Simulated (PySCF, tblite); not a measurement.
# C₄H₁₀AlO−: geometry, infrared bands and NMR shifts

What infrared bands and NMR shifts should C₄H₁₀AlO− (`C=[CH][Al@@H-]([CH3])[O]C`) show?

Computed with tblite 0.8.0 and PySCF 2.14.0, with density-fitted response routines of our own, on a single molecule in the gas phase. Atoms are numbered from 0 throughout.

### 1 The starting structure

16 atoms, charge -1, multiplicity 1; geometry from: force field or distance geometry start.

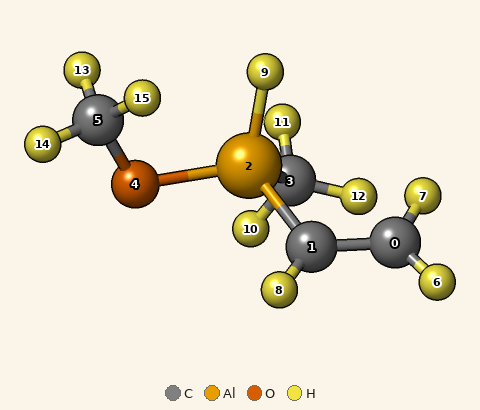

As it starts; carbon grey, aluminium amber, oxygen orange, hydrogen yellow, atoms numbered.

### 2 Relaxing the molecule with GFN2-xTB

What the job is given:

```
{"job": {"kind": "relax", "xc": "GFN2-xTB", "basis": "xTB"}, "charge": -1, "multiplicity": 1}
C      2.574600    -0.650900     0.327000
C      1.423100    -0.873900    -0.329700
Al    -0.150100     0.109300     0.342300
C      0.379900     2.043200     0.351700
O     -1.622500    -0.190800    -0.733800
C     -2.547400    -0.995000    -0.056500
H      3.505400    -1.106100     0.083300
H      2.574700     0.059200     1.169200
H      1.332400    -1.554100    -1.152200
H     -0.548600    -0.354600     1.819900
H      0.125300     2.428700    -0.637900
H     -0.202600     2.577700     1.109900
H      1.470000     2.150600     0.615500
H     -3.200300    -0.314400     0.517100
H     -3.113400    -1.628800    -0.777500
H     -2.008200    -1.691300     0.607800
```

Started as:

```
$ OMP_NUM_THREADS=1 python probes_run.py task.json out
```

One launch serves the whole session: the jobs run in the order shown.

Log:

```text
step      E/eV     max force
  0    -516.37822    1.487
  1    -516.48940    1.276
  2    -516.58898    0.772
  3    -516.64485    0.553
  4    -516.67586    0.630
  5    -516.71871    0.480
  6    -516.75301    0.515
  7    -516.78362    0.432
  8    -516.80650    0.458
  9    -516.82603    0.357
 10    -516.83967    0.248
 11    -516.85012    0.244
 12    -516.86052    0.272
 13    -516.87248    0.300
 14    -516.88618    0.331
 15    -516.90271    0.372
 16    -516.92214    0.383
 17    -516.94391    0.416
 18    -516.96733    0.414
 19    -516.99034    0.365
 20    -517.00965    0.312
 21    -517.02644    0.336
 22    -517.04268    0.390
 23    -517.06050    0.478
 24    -517.08293    0.517
 25    -517.10329    0.408
 26    -517.10947    0.487
 27    -517.12105    0.311
 28    -517.12879    0.210
 29    -517.13922    0.132
 30    -517.15154    0.213
 31    -517.16194    0.242
 32    -517.16949    0.208
 33    -517.17628    0.165
 34    -517.18292    0.153
 35    -517.18695    0.161
 36    -517.18935    0.147
 37    -517.19126    0.111
 38    -517.19313    0.092
 39    -517.19495    0.093
 40    -517.19652    0.103
 41    -517.19842    0.099
 42    -517.20113    0.123
 43    -517.20430    0.153
 44    -517.20719    0.154
 45    -517.20958    0.135
 46    -517.21156    0.122
 47    -517.21324    0.087
 48    -517.21461    0.085
 49    -517.21577    0.097
 50    -517.21709    0.108
 51    -517.21883    0.117
 52    -517.22095    0.097
 53    -517.22316    0.123
 54    -517.22525    0.104
 55    -517.22713    0.108
 56    -517.22862    0.127
 57    -517.22974    0.087
 58    -517.23038    0.051
 59    -517.23072    0.054
 60    -517.23099    0.049
 61    -517.23119    0.028
 62    -517.23138    0.029
 63    -517.23158    0.031
 64    -517.23182    0.046
 65    -517.23205    0.043
 66    -517.23226    0.032
 67    -517.23249    0.044
 68    -517.23277    0.041
 69    -517.23309    0.044
 70    -517.23336    0.042
 71    -517.23358    0.038
 72    -517.23380    0.041
 73    -517.23406    0.055
 74    -517.23433    0.051
 75    -517.23450    0.028
 76    -517.23458    0.019
 77    -517.23463    0.019
 78    -517.23468    0.017
 79    -517.23473    0.015
 80    -517.23476    0.015
 81    -517.23479    0.021
 82    -517.23485    0.023
 83    -517.23493    0.023
 84    -517.23501    0.019
 85    -517.23506    0.013
 86    -517.23508    0.012
 87    -517.23510    0.013
 88    -517.23513    0.016
 89    -517.23518    0.020
 90    -517.23523    0.023
 91    -517.23529    0.021
 92    -517.23536    0.019
 93    -517.23544    0.024
 94    -517.23553    0.024
 95    -517.23559    0.014
 96    -517.23562    0.011
 97    -517.23563    0.011
 98    -517.23565    0.012
 99    -517.23569    0.016
100    -517.23573    0.018
101    -517.23578    0.017
102    -517.23584    0.017
103    -517.23591    0.018
104    -517.23598    0.019
105    -517.23603    0.013
106    -517.23606    0.011
107    -517.23607    0.010
```

The steps of the relaxation: (not every step is listed)

| step | energy from step 0 (eV) | largest force (eV/Å) |
| --- | --- | --- |
| 0 | 0.0000 | 1.4874 |
| 1 | -0.1112 | 1.2757 |
| 2 | -0.2108 | 0.7723 |
| 3 | -0.2666 | 0.5534 |
| 4 | -0.2976 | 0.6298 |
| 5 | -0.3405 | 0.4801 |
| 6 | -0.3748 | 0.5150 |
| 7 | -0.4054 | 0.4318 |
| 8 | -0.4283 | 0.4583 |
| 17 | -0.5657 | 0.4159 |
| 26 | -0.7312 | 0.4868 |
| 35 | -0.8087 | 0.1610 |
| 44 | -0.8290 | 0.1543 |
| 53 | -0.8449 | 0.1234 |
| 62 | -0.8532 | 0.0289 |
| 71 | -0.8554 | 0.0377 |
| 80 | -0.8565 | 0.0151 |
| 89 | -0.8570 | 0.0201 |
| 98 | -0.8574 | 0.0124 |
| 102 | -0.8576 | 0.0167 |
| 103 | -0.8577 | 0.0184 |
| 104 | -0.8578 | 0.0185 |
| 105 | -0.8578 | 0.0128 |
| 106 | -0.8578 | 0.0114 |
| 107 | -0.8578 | 0.0101 |

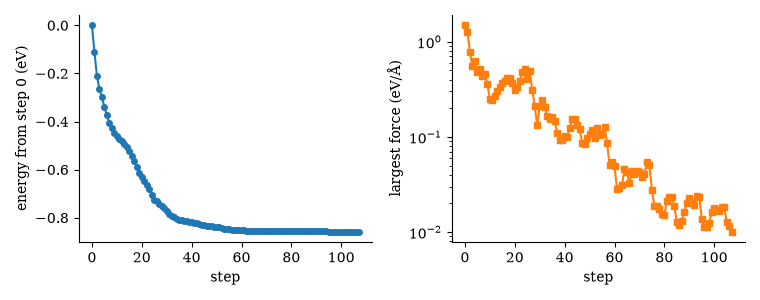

Energy and force, step by step.

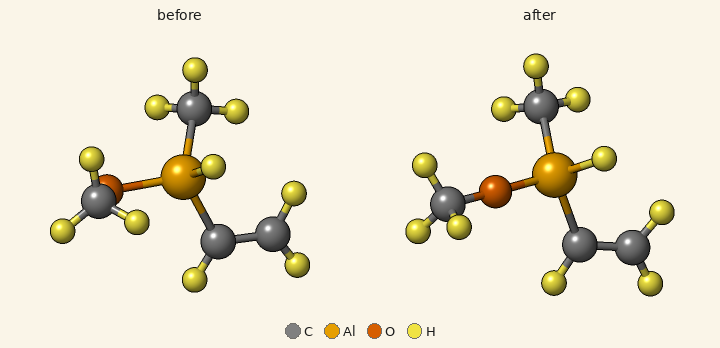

The geometry before (left) and after (right).

Distances of close pairs at the start and the end, largest changes first:

| bond | before (Å) | after (Å) | change (Å) |
| --- | --- | --- | --- |
| Al2–O4 | 1.848 | 1.696 | -0.152 |
| C1–Al2 | 1.973 | 2.056 | +0.083 |
| Al2–C3 | 2.005 | 2.056 | +0.051 |
| O4–C5 | 1.400 | 1.368 | -0.032 |
| C1–H8 | 1.071 | 1.101 | +0.030 |
| C0–H6 | 1.064 | 1.094 | +0.030 |
| C3–H12 | 1.127 | 1.097 | -0.030 |
| C0–H7 | 1.102 | 1.083 | -0.019 |

The end geometry stands in the next job.

### 3 Vibrational analysis with GFN2-xTB

What the job is given:

```
{"job": {"kind": "ir", "xc": "GFN2-xTB", "basis": "xTB"}, "charge": -1, "multiplicity": 1}
C      2.775999    -0.829283     0.225710
C      1.532973    -0.891169    -0.238838
Al     0.022649     0.127715     0.713310
C      0.161610     2.137705     0.301877
O     -1.476289    -0.511252     0.242805
C     -2.696215    -1.016045    -0.116406
H      3.632609    -1.371281    -0.186440
H      3.012256    -0.205726     1.078755
H      1.412509    -1.559396    -1.105643
H      0.169563    -0.078330     2.297211
H     -0.073836     2.444637    -0.726769
H     -0.492959     2.744523     0.942988
H      1.175487     2.510750     0.492004
H     -3.502674    -0.287926     0.065276
H     -2.723967    -1.280059    -1.185196
H     -2.937312    -1.925919     0.455427
```

Log:

```text
mode    cm-1     km/mol
  1     -38.1      0.05
  2      38.3      0.48
  3      53.0      0.17
  4      69.6      3.05
  5     101.7      0.83
  6     124.3      1.38
  7     159.3      0.35
  8     193.9      2.75
  9     223.2      4.35
 10     312.0      1.65
 11     429.8     14.68
 12     476.7      3.47
 13     514.3     90.41
 14     538.4     43.50
 15     564.9     20.60
 16     666.2    545.72
 17     716.8    444.99
 18     888.9     14.67
 19     976.0     11.52
 20    1070.0      2.41
 21    1160.0      0.16
 22    1160.2      0.33
 23    1193.1    296.08
 24    1281.6      9.07
 25    1346.9      4.15
 26    1433.9      7.90
 27    1435.3     19.99
 28    1476.0    482.84
 29    1510.4      1.03
 30    1512.0      0.30
 31    1527.6      8.08
 32    1534.1      5.92
 33    1633.0     26.66
 34    2813.6    155.41
 35    2819.5    128.04
 36    2822.6    127.67
 37    2865.1    177.85
 38    2867.2    447.99
 39    2871.5    140.69
 40    2877.0    115.79
 41    2908.6     69.59
 42    3021.9     96.55
```

Which atoms move in the most intense modes:

| cm⁻¹ | km/mol | atoms |
| --- | --- | --- |
| 666 | 545.7 | H9 61 %, Al2 21 % |
| 717 | 445.0 | H9 44 %, Al2 34 % |
| 1193 | 296.1 | O4 56 %, C5 42 % |
| 1476 | 482.8 | H9 93 % |
| 2814 | 155.4 | H8 79 % |
| 2865 | 177.8 | H10 53 %, H11 38 % |
| 2867 | 448.0 | H6 63 % |
| 2872 | 140.7 | H14 28 %, H15 27 %, H13 23 %, H6 16 % |

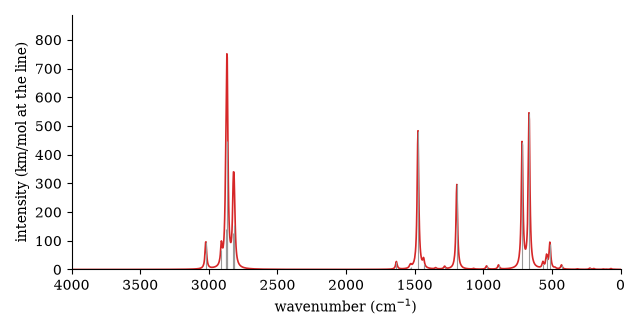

The infrared spectrum from these modes, unscaled. Lines are broadened to a width of 14 cm⁻¹ (Lorentzian).

### 4 Shielding tensors: PBE0/pcSseg-1

Same as in step 3 but for these lines:

```diff
@@ -1,2 +1,2 @@
-{"job": {"kind": "ir", "xc": "GFN2-xTB", "basis": "xTB"}, "charge": -1, "multiplicity": 1}
+{"job": {"kind": "nmr", "xc": "PBE0", "basis": "pcSseg-1"}, "charge": -1, "multiplicity": 1}
 C      2.775999    -0.829283     0.225710
```

Level: GIAO PBE0/pcSseg-1 NMR shielding, non-relativistic, gas phase.

Log:

```text
coarse grid: 13256 points
cycle   1  E = -475.4710353579  dE =  2.470e-01  |g| = 9.228e-01  |ddm| = 3.355e+00
cycle   2  E = -475.2144866994  dE =  2.565e-01  |g| = 1.458e+00  |ddm| = 2.901e+00
cycle   3  E = -475.6605217610  dE = -4.460e-01  |g| = 1.740e-01  |ddm| = 2.097e+00
cycle   4  E = -475.6663180769  dE = -5.796e-03  |g| = 5.726e-02  |ddm| = 1.860e-01
cycle   5  E = -475.6671239651  dE = -8.059e-04  |g| = 8.554e-03  |ddm| = 5.618e-02
cycle   6  E = -475.6671413424  dE = -1.738e-05  |g| = 3.438e-03  |ddm| = 1.143e-02
cycle   7  E = -475.6671443119  dE = -2.970e-06  |g| = 8.779e-04  |ddm| = 3.748e-03
final grid: 121656 points
cycle   8  E = -475.7132754270  dE = -2.037e-05  |g| = 1.031e-02  |ddm| = 1.954e-02
cycle   9  E = -475.7132576568  dE =  1.777e-05  |g| = 1.413e-02  |ddm| = 1.797e-02
cycle  10  E = -475.7132977427  dE = -4.009e-05  |g| = 1.457e-03  |ddm| = 1.061e-02
cycle  11  E = -475.7132981972  dE = -4.545e-07  |g| = 1.441e-04  |ddm| = 1.379e-03
cycle  12  E = -475.7132982013  dE = -4.016e-09  |g| = 6.900e-05  |ddm| = 2.165e-04
cycle  13  E = -475.7132982022  dE = -9.734e-10  |g| = 3.342e-05  |ddm| = 9.232e-05
cycle  14  E = -475.7132982025  dE = -2.746e-10  |g| = 5.638e-06  |ddm| = 2.735e-05
converged SCF energy = -475.7132982025

GIAO shielding tensors (ppm)
atom      isotropic    diamagn.    paramagn.     s11        s22        s33       span
  0 C       59.645     254.160    -194.515    -65.924     86.565    158.294    224.218
  1 C        7.786     256.568    -248.782   -148.105     -3.362    174.825    322.930
  2 Al     462.911     795.704    -332.793    443.792    466.029    478.911     35.120
  3 C      194.232     249.509     -55.277    188.705    194.653    199.336     10.632
  4 O      341.019     404.144     -63.126    261.110    374.747    387.200    126.090
  5 C      131.919     236.897    -104.978    106.146    106.637    182.974     76.828
  6 H       25.683      29.700      -4.017     22.319     25.068     29.663      7.344
  7 H       26.316      32.942      -6.626     23.568     25.111     30.270      6.702
  8 H       24.376      32.555      -8.179     18.250     27.226     27.653      9.404
  9 H       27.526      31.090      -3.564     24.790     25.965     31.824      7.034
 10 H       33.030      32.350       0.680     29.616     30.291     39.184      9.569
 11 H       32.955      31.570       1.385     29.503     30.147     39.215      9.711
 12 H       33.240      32.050       1.190     29.431     30.845     39.443     10.011
 13 H       27.460      27.834      -0.374     22.736     25.298     34.347     11.610
 14 H       27.443      28.773      -1.330     22.829     25.142     34.359     11.531
 15 H       27.443      27.632      -0.189     22.998     24.976     34.355     11.357
```

Wall time 28 s (1 thread, shared host).

The references, computed at this level on geometries of the same kind, shield at (ppm): ¹H TMS 31.72, ¹³C TMS 186.9, ¹⁷O H2O 336.1, ²⁷Al AlH4- 490.0. Their shielding less the atom's gives the shift. The references are single molecules in the gas phase, so shifts against H2O, NH3 or PH3 are not on the usual liquid scales. Shifts against hydride references such as AlH4− lie on their own scale. Atoms listed in one row are averaged.

| atoms | environment | σ (ppm) | δ (ppm) |
| --- | --- | --- | --- |
| C1 | alkene CH | 7.8 | 179.1 |
| C0 | terminal =CH2 carbon | 59.6 | 127.3 |
| C5 | methyl carbon bonded to O | 131.9 | 55.0 |
| C3 | methyl carbon bonded to Al | 194.2 | -7.3 |
| H8 | hydrogen on an alkene CH | 24.38 | 7.34 |
| H6 | hydrogen on a terminal =CH2 carbon | 25.68 | 6.03 |
| H7 | hydrogen on a terminal =CH2 carbon | 26.32 | 5.40 |
| H13, H14, H15 | hydrogen on a methyl carbon bonded to O | 27.45 | 4.27 |
| H9 | hydrogen on an aluminium bonded to 2 C, O | 27.53 | 4.19 |
| H10, H11, H12 | hydrogen on a methyl carbon bonded to Al | 33.07 | -1.36 |
| Al2 | aluminium bonded to 2 C, O, H | 462.9 | 27.1 |
| O4 | oxygen bonded to C, Al | 341.0 | -4.9 |

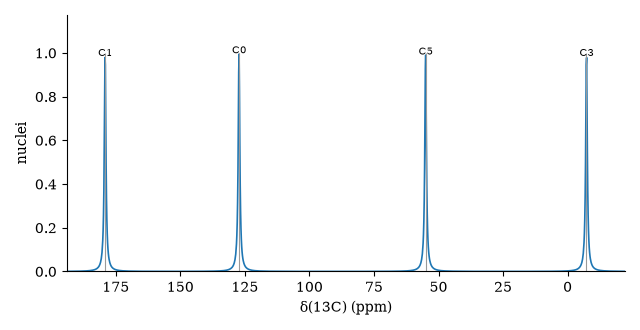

¹³C lines at the computed shifts, without couplings. Lines are broadened to a width of 0.75 ppm (Lorentzian).

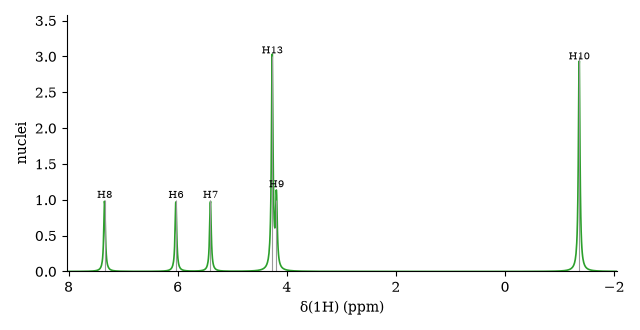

¹H lines at the computed shifts, without couplings. Lines are broadened to a width of 0.03 ppm (Lorentzian).

The run also stored atomic charges by several schemes (e):

| atoms | Mulliken | IAO | Hirshfeld | ESP fit |
| --- | --- | --- | --- | --- |
| C0 | -0.26 | -0.34 | -0.16 | -0.36 |
| C1 | -0.48 | -0.45 | -0.21 | -0.44 |
| Al2 | 1.04 | 0.81 | 0.31 | 0.75 |
| C3 | -0.71 | -0.79 | -0.31 | -0.52 |
| O4 | -0.76 | -0.67 | -0.32 | -0.46 |
| C5 | 0.06 | -0.15 | -0.06 | -0.07 |

Mulliken charges:

C0 -0.26; C1 -0.48; Al2 1.04; C3 -0.71; O4 -0.76; C5 0.06; H6 0.05; H7 0.08; H8 0.05; H9 -0.38; H10 0.06; H11 0.06; H12 0.06; H13 0.04; H14 0.04; H15 0.04

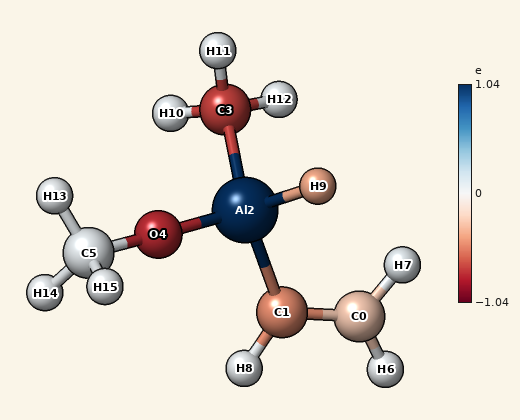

Mulliken charges, as colours on the atoms.

Mayer bond orders: C0–C1 1.99, C1–Al2 0.64, Al2–C3 0.69, Al2–O4 0.73, O4–C5 1.01.

### 5 Results

| quantity | value |
| --- | --- |
| strongest single infrared mode (GFN2-xTB) | 666 cm⁻¹, 546 km/mol |
| zero-point energy (GFN2-xTB) | 74.6 kcal/mol |
| ¹³C shifts against TMS (PBE0/pcSseg-1) | 179.1, 127.3, 55.0, -7.3 ppm |
| ¹H shifts against TMS (PBE0/pcSseg-1) | 7.34, 6.03, 5.40, 4.27, 4.19, -1.36 ppm |
| ²⁷Al shifts against AlH4- (PBE0/pcSseg-1) | 27.1 ppm |
| ¹⁷O shifts against H2O (PBE0/pcSseg-1) | -4.9 ppm |

**Reading.** The optimisation took 107 steps and gained 0.858 eV; among the bonded pairs, Al2–O4 changed most, from 1.848 to 1.696 Å. The lowest mode is imaginary (38i cm⁻¹), so the xTB geometry is not a minimum. The strongest single mode, at 666 cm⁻¹, moves mainly H9. GFN2-xTB is a fitted tight-binding method: band positions and strengths are rough. Its intensities can rank the bands wrongly. At PBE0/pcSseg-1: The largest span, 323 ppm, is at C1, where the paramagnetic term is -249 ppm.
